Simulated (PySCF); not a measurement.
**C₄H₅NO: a tour of settings**

Which settings matter for C₄H₅NO (`N#CCCC=O`)?

Computed with PySCF 2.14.0, with density-fitted response routines of our own, on a single molecule, in the gas phase or a continuum. Atoms are numbered from 0 throughout.

## 1. Starting geometry

11 atoms, charge 0, multiplicity 1; geometry from: GFN2-xTB.

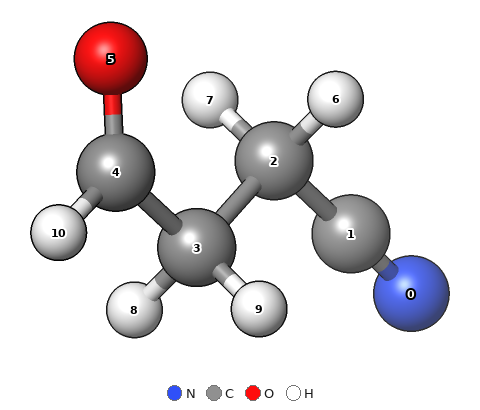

The starting geometry (nitrogen blue, carbon grey, oxygen red, hydrogen white), atoms numbered; sticks join atoms by distance.

## 2. TDDFT and polarisability: BLYP/6-31++G** in benzene

Job settings and geometry (Å):

```
{"job": {"kind": "uv", "xc": "BLYP", "basis": "6-31++G**", "solvent": "benzene", "nstates": 1, "ntriplets": 0, "tda": false}, "charge": 0, "multiplicity": 1}
N      2.943326    -0.765245     0.780555
C      2.006983    -0.255355     0.369043
C      0.812684     0.367893    -0.137392
C     -0.437026    -0.406372     0.291905
C     -1.690542     0.233708    -0.233633
O     -1.732321     1.223794    -0.904644
H      0.759424     1.394719     0.235012
H      0.866847     0.409448    -1.228788
H     -0.402272    -1.437269    -0.071851
H     -0.510416    -0.456474     1.382040
H     -2.611260    -0.306176     0.061649
```

Method: TDDFT BLYP/6-31++G**, vertical, IEF-PCM benzene (non-equilibrium linear response), core orbitals frozen in the response.

Command:

```bash
$ OMP_NUM_THREADS=1 python probes_run.py task.json out
```

This one command runs all jobs of the session in turn.

Log:

```text
coarse grid: 9592 points
cycle   1  E = -285.2060048646  dE =  7.648e-01  |g| = 8.675e-01  |ddm| = 4.856e+00
cycle   2  E = -284.1022394731  dE =  1.104e+00  |g| = 2.364e+00  |ddm| = 1.203e+01
cycle   3  E = -285.3487329485  dE = -1.246e+00  |g| = 2.659e-01  |ddm| = 1.113e+01
cycle   4  E = -285.3639094189  dE = -1.518e-02  |g| = 1.147e-01  |ddm| = 6.482e-01
cycle   5  E = -285.3669875774  dE = -3.078e-03  |g| = 3.514e-02  |ddm| = 2.548e-01
cycle   6  E = -285.3671732491  dE = -1.857e-04  |g| = 2.294e-02  |ddm| = 5.473e-02
cycle   7  E = -285.3672816378  dE = -1.084e-04  |g| = 5.103e-03  |ddm| = 2.438e-02
cycle   8  E = -285.3672879119  dE = -6.274e-06  |g| = 5.399e-04  |ddm| = 9.736e-03
final grid: 93896 points
cycle   9  E = -285.3054180810  dE = -2.514e-05  |g| = 8.154e-03  |ddm| = 1.286e-01
cycle  10  E = -285.3053775327  dE =  4.055e-05  |g| = 1.584e-02  |ddm| = 3.407e-02
cycle  11  E = -285.3054303172  dE = -5.278e-05  |g| = 4.704e-03  |ddm| = 2.160e-02
cycle  12  E = -285.3054348650  dE = -4.548e-06  |g| = 4.312e-04  |ddm| = 6.994e-03
cycle  13  E = -285.3054348932  dE = -2.827e-08  |g| = 2.703e-04  |ddm| = 7.508e-04
cycle  14  E = -285.3054349076  dE = -1.439e-08  |g| = 1.047e-04  |ddm| = 3.356e-04
cycle  15  E = -285.3054349101  dE = -2.500e-09  |g| = 1.035e-05  |ddm| = 1.233e-04
cycle  16  E = -285.3054349101  dE = -2.308e-11  |g| = 4.427e-06  |ddm| = 1.786e-05
converged SCF energy = -285.3054349101

Static polarisability (au): isotropic 61.000, principal 42.100 57.600 83.300

Singlet excitations
state   eV       nm        f      main configurations
  1   4.3519    284.9   0.00017   H->L 1.00
```

Wall time 6.3 s (1 thread of Arm Neoverse V2, shared host); peak memory 0.53 GiB.

Frontier orbitals and where they lie:

```tsv
orbital	eV	atoms
HOMO−3	-8.62	N0 82 %, C1 13 %
HOMO−2	-8.14	N0 48 %, C1 31 %, C3 8 %
HOMO−1	-8.04	N0 50 %, C1 29 %, C2 8 %
HOMO	-6.27	O5 65 %, C3 12 %, H10 10 %
LUMO	-2.11	C4 57 %, O5 33 %
LUMO+1	-0.65	H9 15 %, H8 15 %, H6 13 %
LUMO+2	-0.25	H10 20 %, C1 19 %, C4 18 %
```

Ground-state properties from the same run:

```tsv
property	computed
dipole moment (D)	3.37
polarisability (Å³)	9.04
HOMO–LUMO gap (eV)	4.16
−ε(HOMO) (eV)	6.27
```

## 3. Shielding tensors: PBE0/pcSseg-1

The job, as its differences from that of step 2:

```diff
@@ -1,2 +1,2 @@
-{"job": {"kind": "uv", "xc": "BLYP", "basis": "6-31++G**", "solvent": "benzene", "nstates": 1, "ntriplets": 0, "tda": false}, "charge": 0, "multiplicity": 1}
+{"job": {"kind": "nmr", "xc": "PBE0", "basis": "pcSseg-1", "pop": true, "scf": {"conv": 1e-08, "damp": 0.2}}, "charge": 0, "multiplicity": 1}
 N      2.943326    -0.765245     0.780555
```

Level: GIAO PBE0/pcSseg-1 NMR shielding, non-relativistic, gas phase.

Log:

```text
damping 0.20 in the first 6 cycles
final grid: 93896 points
cycle   1  E = -284.8789633790  dE =  8.809e-01  |g| = 8.205e-01  |ddm| = 3.026e+00
cycle   2  E = -284.6904240154  dE =  1.885e-01  |g| = 1.297e+00  |ddm| = 1.816e+00
cycle   3  E = -284.4024896179  dE =  2.879e-01  |g| = 1.806e+00  |ddm| = 2.234e+00
cycle   4  E = -283.5129595405  dE =  8.895e-01  |g| = 2.639e+00  |ddm| = 4.059e+00
cycle   5  E = -282.7572661381  dE =  7.557e-01  |g| = 3.390e+00  |ddm| = 4.749e+00
cycle   6  E = -268.0642686578  dE =  1.469e+01  |g| = 6.600e+00  |ddm| = 2.325e+01
cycle   7  E = -219.2493877132  dE =  4.881e+01  |g| = 1.331e+01  |ddm| = 3.002e+01
cycle   8  E = -279.8607277050  dE = -6.061e+01  |g| = 5.007e+00  |ddm| = 2.396e+01
cycle   9  E = -284.0467455807  dE = -4.186e+00  |g| = 1.930e+00  |ddm| = 2.776e+00
cycle  10  E = -284.9077959448  dE = -8.611e-01  |g| = 7.109e-01  |ddm| = 2.187e+00
cycle  11  E = -285.0032991370  dE = -9.550e-02  |g| = 2.794e-01  |ddm| = 6.705e-01
cycle  12  E = -285.0181625762  dE = -1.486e-02  |g| = 1.103e-01  |ddm| = 2.364e-01
cycle  13  E = -285.0204740475  dE = -2.311e-03  |g| = 3.358e-02  |ddm| = 1.096e-01
cycle  14  E = -285.0206916427  dE = -2.176e-04  |g| = 8.200e-03  |ddm| = 2.527e-02
cycle  15  E = -285.0207040797  dE = -1.244e-05  |g| = 2.201e-03  |ddm| = 6.544e-03
cycle  16  E = -285.0207051901  dE = -1.110e-06  |g| = 4.009e-04  |ddm| = 1.960e-03
cycle  17  E = -285.0207052233  dE = -3.324e-08  |g| = 1.056e-04  |ddm| = 5.379e-04
cycle  18  E = -285.0207052258  dE = -2.467e-09  |g| = 3.149e-05  |ddm| = 1.163e-04
converged SCF energy = -285.0207052258

GIAO shielding tensors (ppm)
atom      isotropic    diamagn.    paramagn.     s11        s22        s33       span
  0 N      -33.939     339.810    -373.749   -202.923   -199.743    300.849    503.772
  1 C       63.372     259.296    -195.924    -55.572    -48.234    293.921    349.493
  2 C      176.299     248.222     -71.923    169.820    173.861    185.215     15.395
  3 C      140.296     253.881    -113.584    111.190    130.698    179.001     67.810
  4 C      -16.528     245.999    -262.528   -111.958    -35.716     98.089    210.046
  5 O     -353.945     400.394    -754.338   -991.548   -456.927    386.641   1378.189
  6 H       29.272      28.981       0.291     24.350     28.361     35.106     10.756
  7 H       29.271      29.098       0.173     24.344     28.369     35.100     10.755
  8 H       28.930      31.223      -2.293     25.730     28.104     32.956      7.227
  9 H       28.928      31.116      -2.188     25.726     28.102     32.955      7.230
 10 H       21.627      26.780      -5.154     19.497     19.843     25.539      6.042
```

Run time: 9.3 s. Hardware: 1 thread of Arm Neoverse V2, shared host; peak memory 0.6 GiB.

Shifts follow as δ = σ(reference) − σ, with reference shieldings (ppm) from runs at the same level and on the same kind of geometry: 1H TMS 31.72, 13C TMS 186.9, 15N NH3 267.7, 17O H2O 336.1. The references are single molecules in the gas phase, so shifts against H2O, NH3, PH3, H3PO4 or CFCl3 are not on the usual liquid scales and can be off by tens of ppm. Atoms listed in one row are averaged.

```tsv
atoms	environment	σ (ppm)	δ (ppm)	δ scaled to CDCl3
C4	aldehyde carbonyl carbon	-16.5	203.5	196.7
C1	nitrile carbon	63.4	123.6	118.7
C3	sp3 CH2 α to a carbonyl	140.3	46.6	43.6
C2	sp3 CH2 α to a nitrile	176.3	10.6	8.5
H10	hydrogen on an aldehyde carbonyl carbon	21.63	10.09	9.62
H8, H9	hydrogen on an sp3 CH2 α to a carbonyl	28.93	2.79	2.73
H6, H7	hydrogen on an sp3 CH2 α to a nitrile	29.27	2.45	2.41
N0	nitrile nitrogen	-33.9	301.7	–
O5	aldehyde oxygen	-353.9	690.0	–
```

The scaled column applies a straight-line fit of computed shieldings to shifts measured in CDCl3 (root-mean-square error 0.16 ppm for H, 1.9 ppm for C).

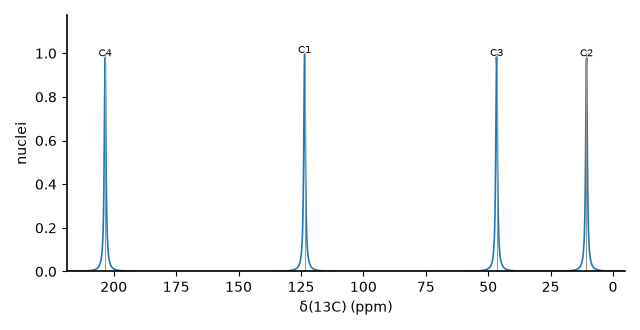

13C lines at the computed shifts, without couplings. Lines are broadened to a width of 0.77 ppm (Lorentzian).

The run also stored atomic charges by several schemes (e):

```tsv
atoms	Mulliken	IAO	Hirshfeld	ESP fit
N0	-0.24	-0.25	-0.23	-0.47
C1	0.05	0.14	0.08	0.32
C2	-0.20	-0.30	-0.04	-0.11
C3	-0.31	-0.31	-0.06	0.00
C4	0.25	0.27	0.14	0.46
O5	-0.34	-0.38	-0.21	-0.46
```

ESP fit charges:

```tsv
atom	value (e)
N0	-0.47
C1	0.32
C2	-0.11
C3	0.00
C4	0.46
O5	-0.46
H6	0.10
H7	0.10
H8	0.04
H9	0.04
H10	-0.02
```

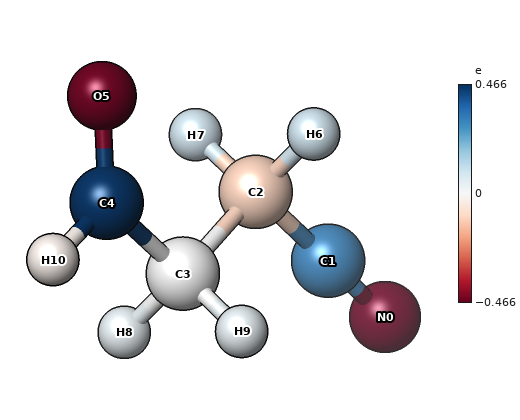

ESP fit charges, as colours on the atoms.

Mayer bond orders: N0–C1 3.07, C1–C2 1.02, C2–C3 1.00, C3–C4 0.99, C4–O5 2.04.

## 4. Ultraviolet spectrum: BP86/cc-pVDZ in cyclohexane

The job, as its differences from that of step 3:

```diff
@@ -1,2 +1,2 @@
-{"job": {"kind": "nmr", "xc": "PBE0", "basis": "pcSseg-1", "pop": true, "scf": {"conv": 1e-08, "damp": 0.2}}, "charge": 0, "multiplicity": 1}
+{"job": {"kind": "uv", "xc": "BP86", "basis": "cc-pVDZ", "solvent": "cyclohexane", "nstates": 25, "ntriplets": 5, "tda": false, "scf": {"conv": 1e-08}}, "charge": 0, "multiplicity": 1}
 N      2.943326    -0.765245     0.780555
```

Method: TDDFT BP86/cc-pVDZ, vertical, IEF-PCM cyclohexane (non-equilibrium linear response), core orbitals frozen in the response.

Log:

```text
final grid: 93896 points
cycle   1  E = -285.2397351604  dE =  7.930e-01  |g| = 8.666e-01  |ddm| = 6.722e+00
cycle   2  E = -284.2586752028  dE =  9.811e-01  |g| = 2.257e+00  |ddm| = 4.342e+00
cycle   3  E = -285.3799945373  dE = -1.121e+00  |g| = 2.551e-01  |ddm| = 3.346e+00
cycle   4  E = -285.3939313142  dE = -1.394e-02  |g| = 1.159e-01  |ddm| = 5.799e-01
cycle   5  E = -285.3958261317  dE = -1.895e-03  |g| = 8.168e-02  |ddm| = 2.257e-01
cycle   6  E = -285.3972047713  dE = -1.379e-03  |g| = 2.004e-02  |ddm| = 1.112e-01
cycle   7  E = -285.3972942563  dE = -8.949e-05  |g| = 3.507e-03  |ddm| = 3.050e-02
cycle   8  E = -285.3972973289  dE = -3.073e-06  |g| = 5.216e-04  |ddm| = 6.380e-03
cycle   9  E = -285.3972974123  dE = -8.348e-08  |g| = 1.842e-04  |ddm| = 9.918e-04
cycle  10  E = -285.3972974120  dE =  3.001e-10  |g| = 5.079e-05  |ddm| = 4.045e-04
converged SCF energy = -285.3972974120

Static polarisability (au): isotropic 52.172, principal 35.598 49.262 71.654

Singlet excitations
state   eV       nm        f      main configurations
  1   4.3704    283.7   0.00007   H->L 1.00
  2   6.0331    205.5   0.00015   H-1->L 1.00
  3   6.1228    202.5   0.00008   H-2->L 1.00
  4   6.2508    198.3   0.00055   H->L+2 0.99
  5   6.2559    198.2   0.09100   H->L+1 0.98
  6   6.5111    190.4   0.00009   H-3->L 1.00
  7   7.1782    172.7   0.00488   H->L+3 0.98
  8   7.8205    158.5   0.09044   H->L+4 0.96
  9   8.0826    153.4   0.09617   H-4->L 0.56, H-6->L 0.28
 10   8.0828    153.4   0.00945   H-1->L+1 0.75, H-2->L+2 0.16
 11   8.1954    151.3   0.00003   H-5->L 0.86, H->L+5 0.12
 12   8.2913    149.5   0.01263   H->L+5 0.88, H-5->L 0.11
 13   8.3654    148.2   0.00768   H-2->L+1 0.52, H-1->L+2 0.46
 14   8.4077    147.5   0.00299   H-2->L+2 0.82, H-1->L+1 0.17
 15   8.9244    138.9   0.05326   H->L+6 0.96
 16   9.0314    137.3   0.00451   H-1->L+3 0.99
 17   9.1296    135.8   0.02493   H-3->L+1 0.48, H-2->L+3 0.43
 18   9.1389    135.7   0.00295   H-2->L+3 0.50, H-3->L+1 0.41
 19   9.1688    135.2   0.00003   H-7->L 0.90
 20   9.3000    133.3   0.00614   H-4->L+1 0.61, H-3->L+2 0.36
 21   9.3212    133.0   0.00927   H-3->L+2 0.60, H-4->L+1 0.34
 22   9.3794    132.2   0.00806   H-4->L+2 0.86
 23   9.5731    129.5   0.00490   H-3->L+3 0.90
 24   9.6687    128.2   0.01070   H-1->L+4 1.00
 25   9.7274    127.5   0.00349   H-2->L+4 0.58, H-6->L 0.15, H-9->L 0.08

Triplet excitations (Tamm-Dancoff, eV): 3.7347 5.9871 6.0414 6.0881 6.2235
```

It took 9.3 s on 1 thread of Arm Neoverse V2, shared host; peak memory 0.59 GiB.

In short: HOMO -6.15 eV, LUMO -2.02 eV; lowest singlet 4.37 eV.

[end of part 1 of 2]
